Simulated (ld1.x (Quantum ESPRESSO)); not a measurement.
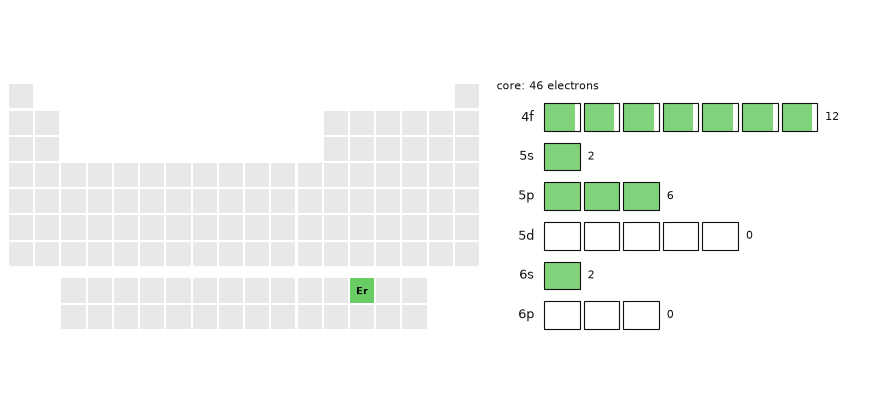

Figure 1. Left, the place of erbium in the periodic table; right, the valence shells of the reference configuration: a box for each of the 2l + 1 orbitals, shaded by the share of the shell that is filled, with the electron count at the right.

**Er: pseudopotential generation (part 1 of 2)**

Erbium (Er, Z = 68), core [Kr] 4d10, reference valence 4f12 5s2 5p6 5d0 6s2 6p0, valence charge 22. Computed at this level: ultrasoft potential, PBE, scalar-relativistic, made with ld1.x (Quantum ESPRESSO) 7.5.

### Input file
```
 &input
   title='Er', zed=68., rel=1, dft='PBE', iswitch=3,
   config='[Xe] 4f12 5d0 6s2 6p0',
   nld=4, rlderiv=2.55, eminld=-6.0, emaxld=5.0, deld=0.02
 /
 &inputp
   pseudotype=3, tm=.true., lloc=-1, rcloc=1.75,
   nlcc=.true., new_core_ps=.true., rcore=0.60,
   which_augfun='PSQ', rmatch_augfun_nc=.true.,
   file_pseudopw='Er.UPF', file_wfcaegen='ae.wfc', file_wfcncgen='nc.wfc', file_beta='beta', file_chi='chi', file_wfcusgen='us.wfc'
 /
8
5S  1  0   2.00   0.00  1.70  2.30  0.0
6S  2  0   2.00   0.00  1.70  2.30  0.0
5P  2  1   6.00   0.00  2.15  2.35  0.0
6P  3  1   0.00   0.00  2.15  2.35  0.0
5D  3  2   0.00   0.00  1.75  2.35  0.0
5D  3  2   0.00   1.90  1.75  2.35  0.0
4F  4  3  12.00   0.00  1.05  1.25  0.0
4F  4  3   0.00   1.75  1.05  1.25  0.0
 &test
   configts(1)='4f12 5s2 5p6 5d0 6s2 6p0'
 /
```

### Input of the test run
```
 &input
   title='Er', zed=68., rel=1, dft='PBE', iswitch=2,
   config='[Xe] 4f12 5d0 6s2 6p0'
 /
 &test
   file_pseudo='Er.UPF', nconf=8,
   configts(1)='4f12 5s2 5p6 5d0 6s2 6p0',
   configts(2)='4f12 5s2 5p6 5d0 6s1 6p0',
   configts(3)='4f12 5s2 5p6 5d0 6s0 6p0',
   configts(4)='4f11 5s2 5p6 5d0 6s0 6p0',
   configts(5)='4f13 5s2 5p6 5d0 6s0 6p0',
   configts(6)='4f12 5s2 5p6 5d0 6s0 6p1',
   configts(7)='4f12 5s2 5p6 5d0 6s1 6p1',
   configts(8)='4f12 5s1 5p6 5d0 6s2 6p0'
 /
```

Command:
```bash
ld1.x < Er.in > Er.out
```

### Output
```
     Program LD1 v.7.5
     --------------------------- All-electron run ----------------------------

     Er
     scalar relativistic calculation

     atomic number is 68.00
     dft =PBE   lsd =0 sic =0 latt =0  beta=0.20 tr2=1.0E-14
     Exchange-correlation= PBE
                           (   1   4   3   4   0   0   0)
     mesh =1267 r(mesh) = 100.03222 a.u. xmin = -7.00 dx = 0.01250
     1 Ry =  13.60569312 eV, c = 137.03599908

     n l     nl                  e(Ry)          e(Ha)          e(eV)
     1 0     1S 1( 2.00)     -4217.1390     -2108.5695    -57377.0984
     2 0     2S 1( 2.00)      -708.4555      -354.2277     -9639.0275
     2 1     2P 1( 6.00)      -626.5417      -313.2708     -8524.5339
     3 0     3S 1( 2.00)      -158.7371       -79.3686     -2159.7284
     3 1     3P 1( 6.00)      -133.8243       -66.9122     -1820.7729
     4 0     4S 1( 2.00)       -31.3107       -15.6554      -426.0042
     4 1     4P 1( 6.00)       -23.1195       -11.5597      -314.5563
     3 2     3D 1(10.00)      -102.6649       -51.3324     -1396.8267
     5 0     5S 1( 2.00)        -3.8116        -1.9058       -51.8596
     5 1     5P 1( 6.00)        -1.9391        -0.9695       -26.3823
     4 2     4D 1(10.00)       -12.1529        -6.0764      -165.3484
     4 3     4F 1(12.00)        -0.2304        -0.1152        -3.1351
     5 2     5D 1( 0.00)        -0.0672        -0.0336        -0.9139
     6 0     6S 1( 2.00)        -0.2816        -0.1408        -3.8307
     6 1     6P 1( 0.00)        -0.0833        -0.0416        -1.1331

     final scf error:  7.5E-15 reached in  36 iterations

     Etot =  -26172.745710 Ry,  -13086.372855 Ha, -356098.346315 eV

     Ekin =   28379.594836 Ry,   14189.797418 Ha,  386124.058287 eV
     Encl =  -64237.700355 Ry,  -32118.850178 Ha, -873998.437961 eV
     Eh   =   10240.621545 Ry,    5120.310772 Ha,  139330.754124 eV
     Exc  =    -555.261735 Ry,    -277.630867 Ha,   -7554.720765 eV

     normalization and overlap integrals

     s(1S/1S) =  1.000000  <r> =   0.0204  <r2> =    0.0006  r(max) =   0.0128
     s(2S/2S) =  1.000000  <r> =   0.0865  <r2> =    0.0088  r(max) =   0.0728
     s(2P/2P) =  1.000000  <r> =   0.0767  <r2> =    0.0072  r(max) =   0.0596
     s(3S/3S) =  1.000000  <r> =   0.2253  <r2> =    0.0580  r(max) =   0.2081
     s(3P/3P) =  1.000000  <r> =   0.2245  <r2> =    0.0584  r(max) =   0.2030
     s(4S/4S) =  1.000000  <r> =   0.5081  <r2> =    0.2915  r(max) =   0.4750
     s(4P/4P) =  1.000000  <r> =   0.5390  <r2> =    0.3307  r(max) =   0.4931
     s(3D/3D) =  1.000000  <r> =   0.2038  <r2> =    0.0487  r(max) =   0.1662
     s(5S/5S) =  1.000000  <r> =   1.2532  <r2> =    1.7706  r(max) =   1.1113
     s(5P/5P) =  1.000000  <r> =   1.4970  <r2> =    2.5602  r(max) =   1.2751
     s(4D/4D) =  1.000000  <r> =   0.5837  <r2> =    0.3958  r(max) =   0.5120
     s(4F/4F) =  1.000000  <r> =   0.8327  <r2> =    0.9773  r(max) =   0.5120
     s(5D/5D) =  1.000000  <r> =   3.6848  <r2> =   17.9426  r(max) =   2.1022
     s(6S/6S) =  1.000000  <r> =   4.0183  <r2> =   18.4506  r(max) =   3.3804
     s(6P/6P) =  1.000000  <r> =   5.8984  <r2> =   40.3831  r(max) =   4.7374

     ------------------------ End of All-electron run ------------------------

     --------------------- Generating US pseudopotential ---------------------

      Generating local potential from pseudized AE potential:
      Matching radius rcloc =   1.7500

      Local pseudo, rcloc= 1.743 Estimated cut-off energy=     8.26 Ry

      Computing core charge for nlcc:

       r > 0.60 : true rho core
      Core charge pseudized with two Bessel functions
      Integrated core pseudo-charge :  25.64
      Wfc-us  5S rcutus= 2.294  Estimated cut-off energy=    10.78 Ry
      Wfc-us  6S rcutus= 2.294  Estimated cut-off energy=    21.97 Ry
      Wfc-us  5P rcutus= 2.353  Estimated cut-off energy=    15.35 Ry
      Wfc-us  6P rcutus= 2.353  Estimated cut-off energy=    28.24 Ry
      Wfc-us  5D rcutus= 2.353  Estimated cut-off energy=    20.15 Ry
      Wfc-us  5D rcutus= 2.353  Estimated cut-off energy=    31.93 Ry
      Wfc-us  4F rcutus= 1.259  Estimated cut-off energy=   100.10 Ry
      Wfc-us  4F rcutus= 1.259  Estimated cut-off energy=   159.76 Ry

     Q pseudized with Bessel functions
     Expected ecutrho=     526.2568 due to l1=  3   l2=  3

     ------------------- End of pseudopotential generation -------------------

     --------------------------- All-electron run ----------------------------

     Er
     scalar relativistic calculation

     atomic number is 68.00
     dft =PBE   lsd =0 sic =0 latt =0  beta=0.20 tr2=1.0E-14
     Exchange-correlation= PBE
                           (   1   4   3   4   0   0   0)
     mesh =1267 r(mesh) = 100.03222 a.u. xmin = -7.00 dx = 0.01250
     1 Ry =  13.60569312 eV, c = 137.03599908

     n l     nl                  e(Ry)          e(Ha)          e(eV)
     1 0     1S 1( 2.00)     -4217.1390     -2108.5695    -57377.0984
     2 0     2S 1( 2.00)      -708.4555      -354.2277     -9639.0275
     2 1     2P 1( 6.00)      -626.5417      -313.2708     -8524.5339
     3 0     3S 1( 2.00)      -158.7371       -79.3686     -2159.7284
     3 1     3P 1( 6.00)      -133.8243       -66.9122     -1820.7729
     4 0     4S 1( 2.00)       -31.3107       -15.6554      -426.0042
     4 1     4P 1( 6.00)       -23.1195       -11.5597      -314.5563
     3 2     3D 1(10.00)      -102.6649       -51.3324     -1396.8267
     5 0     5S 1( 2.00)        -3.8116        -1.9058       -51.8596
     5 1     5P 1( 6.00)        -1.9391        -0.9695       -26.3823
     4 2     4D 1(10.00)       -12.1529        -6.0764      -165.3484
     4 3     4F 1(12.00)        -0.2304        -0.1152        -3.1351
     5 2     5D 1( 0.00)        -0.0672        -0.0336        -0.9139
     6 0     6S 1( 2.00)        -0.2816        -0.1408        -3.8307
     6 1     6P 1( 0.00)        -0.0833        -0.0416        -1.1331

     final scf error:  7.5E-15 reached in  36 iterations

     Etot =  -26172.745710 Ry,  -13086.372855 Ha, -356098.346315 eV

     Ekin =   28379.594836 Ry,   14189.797418 Ha,  386124.058287 eV
     Encl =  -64237.700355 Ry,  -32118.850178 Ha, -873998.437961 eV
     Eh   =   10240.621545 Ry,    5120.310772 Ha,  139330.754124 eV
     Exc  =    -555.261735 Ry,    -277.630867 Ha,   -7554.720765 eV

     normalization and overlap integrals

     s(1S/1S) =  1.000000  <r> =   0.0204  <r2> =    0.0006  r(max) =   0.0128
     s(2S/2S) =  1.000000  <r> =   0.0865  <r2> =    0.0088  r(max) =   0.0728
     s(2P/2P) =  1.000000  <r> =   0.0767  <r2> =    0.0072  r(max) =   0.0596
     s(3S/3S) =  1.000000  <r> =   0.2253  <r2> =    0.0580  r(max) =   0.2081
     s(3P/3P) =  1.000000  <r> =   0.2245  <r2> =    0.0584  r(max) =   0.2030
     s(4S/4S) =  1.000000  <r> =   0.5081  <r2> =    0.2915  r(max) =   0.4750
     s(4P/4P) =  1.000000  <r> =   0.5390  <r2> =    0.3307  r(max) =   0.4931
     s(3D/3D) =  1.000000  <r> =   0.2038  <r2> =    0.0487  r(max) =   0.1662
     s(5S/5S) =  1.000000  <r> =   1.2532  <r2> =    1.7706  r(max) =   1.1113
     s(5P/5P) =  1.000000  <r> =   1.4970  <r2> =    2.5602  r(max) =   1.2751
     s(4D/4D) =  1.000000  <r> =   0.5837  <r2> =    0.3958  r(max) =   0.5120
     s(4F/4F) =  1.000000  <r> =   0.8327  <r2> =    0.9773  r(max) =   0.5120
     s(5D/5D) =  1.000000  <r> =   3.6848  <r2> =   17.9426  r(max) =   2.1022
     s(6S/6S) =  1.000000  <r> =   4.0183  <r2> =   18.4506  r(max) =   3.3804
     s(6P/6P) =  1.000000  <r> =   5.8984  <r2> =   40.3831  r(max) =   4.7374

     ------------------------ End of All-electron run ------------------------

     Computing logarithmic derivative in   2.55171
     Computing logarithmic derivative in   2.55171
     Computing the partial wave expansion
     R is outside the sphere for l=    0 j= 0.00
     R is outside the sphere for l=    0 j= 0.00
     R is outside the sphere for l=    1 j= 0.00
     R is outside the sphere for l=    1 j= 0.00
     R is outside the sphere for l=    2 j= 0.00
     R is outside the sphere for l=    2 j= 0.00
     R is outside the sphere for l=    3 j= 0.00
     R is outside the sphere for l=    3 j= 0.00

     ---------------------- Testing the pseudopotential ----------------------

     Er
     scalar relativistic calculation

     atomic number is 68.00   valence charge is 22.00
     dft =PBE   lsd =0 sic =0 latt =0  beta=0.20 tr2=1.0E-14
     mesh =1267 r(mesh) = 100.03222 xmin = -7.00 dx = 0.01250

     n l     nl             e AE (Ry)        e PS (Ry)    De AE-PS (Ry)
     4 3     4F   1(12.00)       -0.23043       -0.23039       -0.00003
     1 0     5S   1( 2.00)       -3.81161       -3.81158       -0.00003
     2 1     5P   1( 6.00)       -1.93906       -1.93904       -0.00002
     3 2     5D   1( 0.00)       -0.06717       -0.06716       -0.00001
     2 0     6S   1( 2.00)       -0.28155       -0.28155       -0.00001
     3 1     6P   1( 0.00)       -0.08328       -0.08328       -0.00000

     eps = 7.7E-15  iter = 12

     Etot =  -26172.745710 Ry,  -13086.372855 Ha, -356098.346315 eV
     Etotps =  -495.159830 Ry,    -247.579915 Ha,   -6736.992699 eV

     Ekin =     101.935640 Ry,      50.967820 Ha,    1386.905030 eV
     Encl =    -872.394226 Ry,    -436.197113 Ha,  -11869.528122 eV
     Ehrt =     376.385789 Ry,     188.192894 Ha,    5120.989537 eV
     Ecxc =    -160.097532 Ry,     -80.048766 Ha,   -2178.237893 eV
     (Ecc =    -102.114264 Ry,     -51.057132 Ha,   -1389.335343 eV)
     Epseu=      59.010500 Ry,      29.505250 Ha,     802.878749 eV

     ---------------------- End of pseudopotential test ----------------------
```

### Output of the test run (extracts)
```
     ---------------------- Testing the pseudopotential ----------------------

     Er
     scalar relativistic calculation

     atomic number is 68.00   valence charge is 22.00
     dft =PBE   lsd =0 sic =0 latt =0  beta=0.20 tr2=1.0E-14
     mesh =1267 r(mesh) = 100.03222 xmin = -7.00 dx = 0.01250

     n l     nl             e AE (Ry)        e PS (Ry)    De AE-PS (Ry)
     4 3     4F   1(12.00)       -0.23043       -0.23039       -0.00003
     1 0     5S   1( 2.00)       -3.81161       -3.81158       -0.00003
     2 1     5P   1( 6.00)       -1.93906       -1.93904       -0.00002
     3 2     5D   1( 0.00)       -0.06717       -0.06716       -0.00001
     2 0     6S   1( 2.00)       -0.28155       -0.28155       -0.00001
     3 1     6P   1( 0.00)       -0.08328       -0.08328       -0.00000

     eps = 7.7E-15  iter = 12

     Etot =  -26172.745710 Ry,  -13086.372855 Ha, -356098.346315 eV
     Etotps =  -495.159830 Ry,    -247.579915 Ha,   -6736.992698 eV

     Ekin =     101.935640 Ry,      50.967820 Ha,    1386.905031 eV
     Encl =    -872.394226 Ry,    -436.197113 Ha,  -11869.528121 eV
     Ehrt =     376.385789 Ry,     188.192894 Ha,    5120.989536 eV
     Ecxc =    -160.097532 Ry,     -80.048766 Ha,   -2178.237893 eV
     (Ecc =    -102.114264 Ry,     -51.057132 Ha,   -1389.335343 eV)
     Epseu=      59.010500 Ry,      29.505250 Ha,     802.878749 eV

     ---------------------- End of pseudopotential test ----------------------

     ---------------------- Testing the pseudopotential ----------------------

     Er
     scalar relativistic calculation

     atomic number is 68.00   valence charge is 22.00
     dft =PBE   lsd =0 sic =0 latt =0  beta=0.20 tr2=1.0E-14
     mesh =1267 r(mesh) = 100.03222 xmin = -7.00 dx = 0.01250

     n l     nl             e AE (Ry)        e PS (Ry)    De AE-PS (Ry)
     4 3     4F   1(12.00)       -0.71428       -0.71478        0.00050
     1 0     5S   1( 2.00)       -4.30073       -4.30018       -0.00055
     2 1     5P   1( 6.00)       -2.42710       -2.42624       -0.00086
     3 2     5D   1( 0.00)       -0.48993       -0.48964       -0.00029
     2 0     6S   1( 1.00)       -0.66574       -0.66560       -0.00014
     3 1     6P   1( 0.00)       -0.40271       -0.40285        0.00014

     eps = 6.6E-15  iter = 12

     Etot =  -26172.276656 Ry,  -13086.138328 Ha, -356091.964506 eV
     Etotps =  -494.690637 Ry,    -247.345318 Ha,   -6730.608997 eV
     dEtot_ae =       0.469054 Ry
     dEtot_ps =       0.469193 Ry,   Delta E=      -0.000139 Ry

     Ekin =     101.046588 Ry,      50.523294 Ha,    1374.808868 eV
     Encl =    -861.713006 Ry,    -430.856503 Ha,  -11724.202715 eV
     Ehrt =     366.008916 Ry,     183.004458 Ha,    4979.804989 eV
     Ecxc =    -159.811638 Ry,     -79.905819 Ha,   -2174.348098 eV
     (Ecc =    -102.114264 Ry,     -51.057132 Ha,   -1389.335343 eV)
     Epseu=      59.778502 Ry,      29.889251 Ha,     813.327958 eV

     ---------------------- End of pseudopotential test ----------------------
```

(Continued in part 2.) Outcome of the run: generated, but the overlap operator is not positive, so unusable.

Timing: the run behind this took 2.4 s of wall time on one thread (processor not recorded).
